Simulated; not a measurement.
# Calculations on CH2BrF

### Relaxation

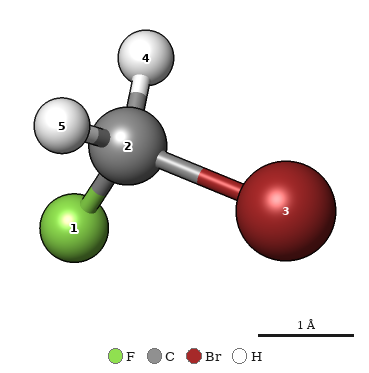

This is the input geometry for a relaxation of CH2BrF (coarse preliminary run). The picture is a ball-and-stick view, seen at a tilt.

These are results of an electronic-structure code, RKS PBE-D4/def2-SVP, not measurements.

The input:
```yaml
crystal:
  periodic: [false, false, false]
  atoms:
    - {symbol: F, position_ang: [0.706700, 1.139100, 0.160500]}
    - {symbol: C, position_ang: [0.119900, -0.061900, 0.075800]}
    - {symbol: Br, position_ang: [-1.605900, -0.004200, -0.863000]}
    - {symbol: H, position_ang: [0.873400, -0.700900, -0.483000]}
    - {symbol: H, position_ang: [-0.044200, -0.445800, 1.068300]}
basis:
  gaussian: {orbitals: def2-SVP}
hamiltonian: {xc: pbe, dispersion: d4}
relax: {f_tol: 0.03, max_steps: 250}
```

> Where does the relaxation end?

The optimiser took 4 steps. The atom that moves furthest after the best rigid fit is H4 (0.069 Å). Largest moves by element: H 0.069 Å, F 0.046 Å, Br 0.043 Å, C 0.037 Å. Some distances before and after: C2–H5 1.077 → 1.108 Å, C2–H4 1.135 → 1.108 Å, F1–C2 1.339 → 1.355 Å. Among the angles between lasting bonds that change: F1–C2–H4 104.2° → 110.5°, Br3–C2–H4 111.4° → 106.1°, Br3–C2–H5 108.5° → 106.2°. The run took about 5 core-seconds on a shared host.

The structure at the end:

```xyz
5

F     0.6982    1.1840    0.1667
C     0.1563   -0.0543    0.0780
Br   -1.5652   -0.0177   -0.8652
H     0.8144   -0.7256   -0.5088
H    -0.0537   -0.4600    1.0879
```

After the run, drawn alike:

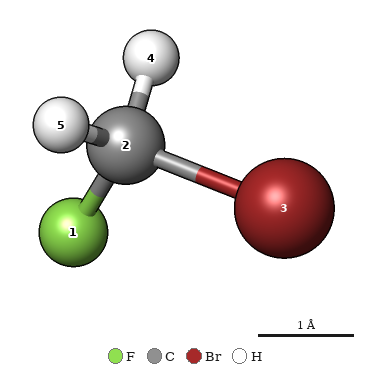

### Relaxation

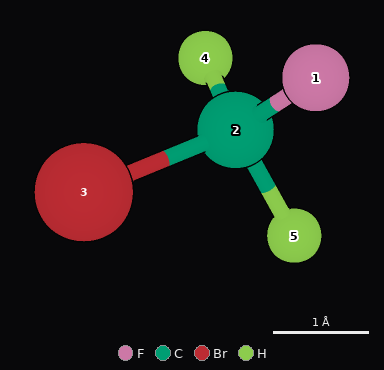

This is the input geometry for a constrained relaxation of CH₂BrF. Style: ball-and-stick. Shown from a free direction.

Theory: RKS PBE0-D4/def2-TZVP.

Input file:
```yaml
crystal:
  periodic: [false, false, false]
  atoms:
    - {symbol: F, position_ang: [0.686867, 1.170676, 0.162973]}
    - {symbol: C, position_ang: [0.149967, -0.066714, 0.076580]}
    - {symbol: Br, position_ang: [-1.544924, -0.012546, -0.855151]}
    - {symbol: H, position_ang: [0.807725, -0.713598, -0.500416]}
    - {symbol: H, position_ang: [-0.109724, -0.567110, 1.374420]}
basis:
  gaussian: {orbitals: def2-TZVP}
hamiltonian: {xc: pbe0, dispersion: d4}
relax: {f_tol: 0.005, max_steps: 200, constraints: [{distance: [1, 4]}]}
```

**Where does the constrained relaxation end?**

The energy falls by 1.49 kJ/mol in 4 accepted moves (5 points after the start). Largest force component: 0.49 eV/Å at the start, 0.002 eV/Å at the end. The line search rejected the trial step at point 3 of the run, counted from 0. H4 moves most after the best rigid fit: 0.031 Å. By element the largest moves are H 0.031 Å, C 0.022 Å, F 0.013 Å, Br 0.009 Å. Among the contacts that change: C2–Br3 1.935 → 1.919 Å, F1–C2 1.352 → 1.338 Å. The run took about 20 core-seconds on a shared host.

History of the run:

```json
{"step": "0", "E − E(0), kJ/mol": "0.00", "largest force component, eV/Å": "0.4911", "note": ""}
{"step": "1", "E − E(0), kJ/mol": "-0.90", "largest force component, eV/Å": "0.2598", "note": ""}
{"step": "2", "E − E(0), kJ/mol": "-1.42", "largest force component, eV/Å": "0.1753", "note": ""}
{"step": "3", "E − E(0), kJ/mol": "-1.38", "largest force component, eV/Å": "0.2291", "note": "rejected"}
{"step": "4", "E − E(0), kJ/mol": "-1.48", "largest force component, eV/Å": "0.0126", "note": ""}
{"step": "5", "E − E(0), kJ/mol": "-1.49", "largest force component, eV/Å": "0.0020", "note": ""}
```

The structure at the end:

```xyz
5

F     0.6755    1.1669    0.1666
C     0.1408   -0.0551    0.0607
Br   -1.5448   -0.0039   -0.8545
H     0.8087   -0.7267   -0.4725
H    -0.0903   -0.5706    1.3581
```

### Scan

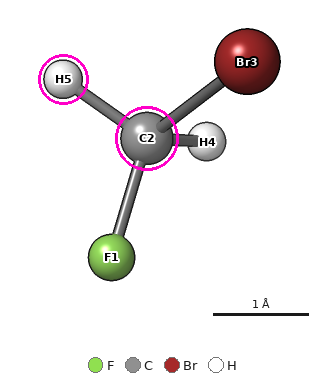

Energy scan for CH2BrF, in which the C2–H5 distance is varied, with all other coordinates relaxed. The picture shows the minimum geometry. The ringed atoms are those of the scanned coordinate. Style: ball-and-stick. Shown from a free direction.

Computed with an electronic-structure code: CCSD(T), basis def2-TZVPP, on geometries relaxed under the constraint at PBE0-D4/def2-TZVP. Coupled cluster with a frozen core. Energies are counted from the PBE0-D4/def2-TZVP minimum geometry at the same level.

Input
```yaml
crystal:
  periodic: [false, false, false]
  atoms:
    - {symbol: F, position_ang: [0.686867, 1.170676, 0.162973]}
    - {symbol: C, position_ang: [0.149967, -0.066714, 0.076580]}
    - {symbol: Br, position_ang: [-1.544924, -0.012546, -0.855151]}
    - {symbol: H, position_ang: [0.807725, -0.713598, -0.500416]}
    - {symbol: H, position_ang: [-0.049735, -0.451517, 1.074615]}
basis:
  gaussian: {orbitals: def2-TZVPP}
correlation: {method: ccsd_t}
```

### What energies does the calculation give (the distance: 0.936, 0.968, 1.015, 1.070, 1.088, 1.130, 1.196, 1.265, 1.338, 1.415 Å)?

```tsv
distance (Å)	relative energy (eV)
0.936	0.514
0.968	0.296
1.015	0.096
1.070	0.004
1.088	0.000
1.130	0.032
1.196	0.170
1.265	0.393
1.338	0.683
1.415	1.019
```

Of the computed points the lowest is at the distance 1.088 Å, 0.000 eV. The curvature at the lowest point is about 34 eV/Å² (5.4 mdyn/Å). The well is steeper on the short side, as for any bond.

The computed profile:

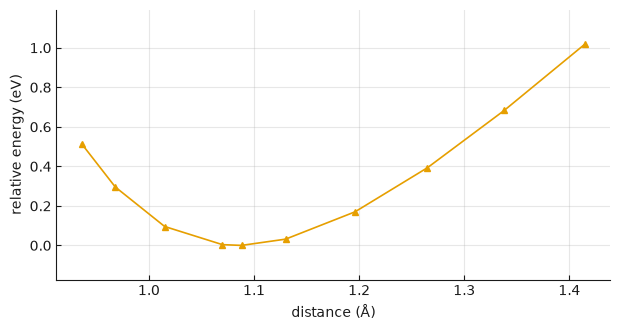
